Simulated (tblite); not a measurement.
Run report: SiPH4Br2 (charge +1), dissociation calculation

System: SiPH4Br2, charge +1.
Method: GFN2-xTB, R-SCC (tblite 0.8.0).

The geometry comes from this level: GFN2-xTB.

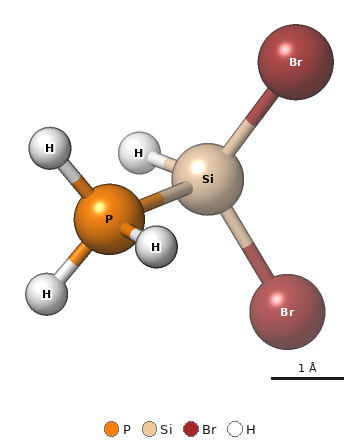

Figure 1. The structure (ball-and-stick view, seen at a tilt). Bond lengths as drawn: Br–Si 2.19 Å, H–P 1.38 Å, H–Si 1.45 Å and P–Si 2.37 Å.

## Summary

| quantity | value |
| --- | --- |
| outcome | converged |
| total energy | −14.076052 hartree |
| basis functions | 40 |
| largest force | 0.007 eV/Å |
| HOMO | −16.47 eV |
| LUMO | −11.73 eV |
| hardware | 1 thread of Intel Xeon @ 2.50GHz (Skylake/Cascade Lake), 189 GiB of memory available, shared host |
| peak memory | 0.07 GiB |

## Input file (run.py)
```python
# GFN2-xTB bond snapping energies
import json
import numpy as np
from tblite.interface import Calculator
from tblite.interface import symbols_to_numbers

symbols = list(map(str, np.loadtxt("geom.xyz", skiprows=2, usecols=0, dtype=str, ndmin=1)))
numbers = np.array(symbols_to_numbers(symbols))
positions = np.loadtxt("geom.xyz", skiprows=2, usecols=(1, 2, 3), ndmin=2) / 0.529177210903

def run(atoms, charge, uhf):
    calculator = Calculator("GFN2-xTB", numbers[atoms], positions[atoms], charge=charge, uhf=uhf)
    calculator.set("verbosity", 0)
    return calculator.singlepoint()

res = run(list(range(len(numbers))), 1, 0)
a, b = [0, 1, 3, 4, 5, 6, 7], [2]  # atoms on either side of the bond
channels = [[1, 1, 0, 1], [0, 0, 1, 0], [-1, 1, 2, 1]]  # charge and unpaired electrons of a, then of b
print(f"whole molecule: E = {res.get('energy'):.8f} Eh")
print("fragment a:", " ".join(symbols[i] for i in a), "  fragment b:", " ".join(symbols[i] for i in b))
de = []
for qa, na, qb, nb in channels:
    ea, eb = run(a, qa, na).get("energy"), run(b, qb, nb).get("energy")
    de.append(float(ea + eb - res.get("energy")))
    print(f"a({qa:+d}, {na}) + b({qb:+d}, {nb}): E(a) = {ea:.6f}, E(b) = {eb:.6f} Eh, snapping energy {de[-1] * 627.5095:.3f} kcal/mol")
out = {k: np.asarray(res.get(k)).tolist() for k in ("energy", "gradient", "charges", "dipole", "orbital-energies", "orbital-occupations")}
out.update(symbols=symbols, positions=(positions * 0.529177210903).tolist(), snap=de)
json.dump(out, open("results.json", "w"))
```

## File geom.xyz
```
8

P     -0.266770     1.060960    -0.251690
Si     0.124080    -1.180940     0.394640
Br     2.079150    -1.073270     1.373180
Br     0.145970    -2.246060    -1.517080
H     -1.446850     1.311260    -0.912940
H     -0.298280     1.991370     0.761270
H      0.658450     1.610740    -1.109390
H     -0.995760    -1.474060     1.262010
```

Launch command:
```bash
python run.py
```

## Log
```
whole molecule: E = -14.07605229 Eh
fragment a: P Si Br H H H H   fragment b: Br
a(+1, 1) + b(+0, 1): E(a) = -9.911453, E(b) = -4.048339 Eh, snapping energy 72.954 kcal/mol
a(+0, 0) + b(+1, 0): E(a) = -10.336752, E(b) = -3.367265 Eh, snapping energy 233.456 kcal/mol
a(-1, 1) + b(+2, 1): E(a) = -10.474439, E(b) = -2.157193 Eh, snapping energy 906.387 kcal/mol
```

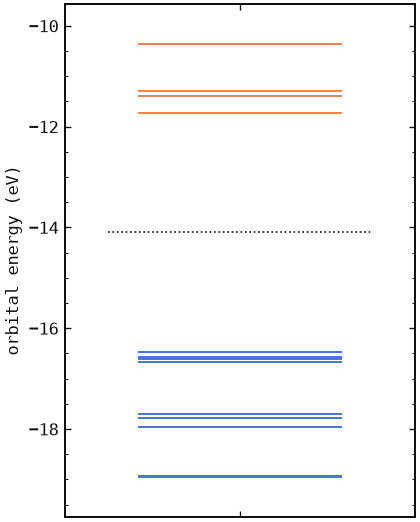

Figure 2. Orbital energies near the frontier; the dotted line parts filled from empty levels, and levels within 0.02 eV of each other stand side by side. Highest filled −16.47 eV, lowest empty −11.73 eV, 4.74 eV apart.

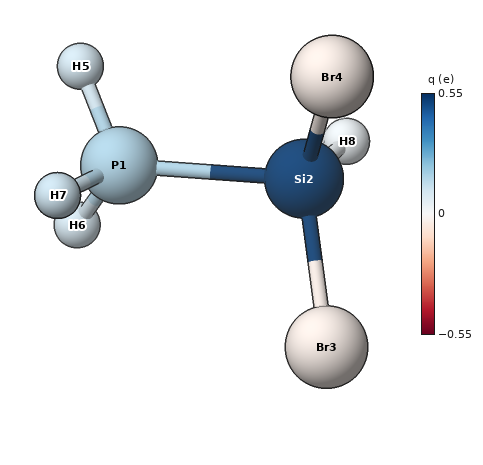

Figure 3. Mulliken charges, as the colour of each atom (ball-and-stick view, seen at a tilt; atoms are numbered from 1 in the order of the input). By element: P +0.17, Si +0.52, Br −0.04 and H +0.04 to +0.12 e.

The tblite run behind this (8 atoms in its input) took 0.4 s of wall time on one thread of Intel Xeon at 2.5 GHz (Skylake/Cascade Lake). The machine was shared, so the time is rough.
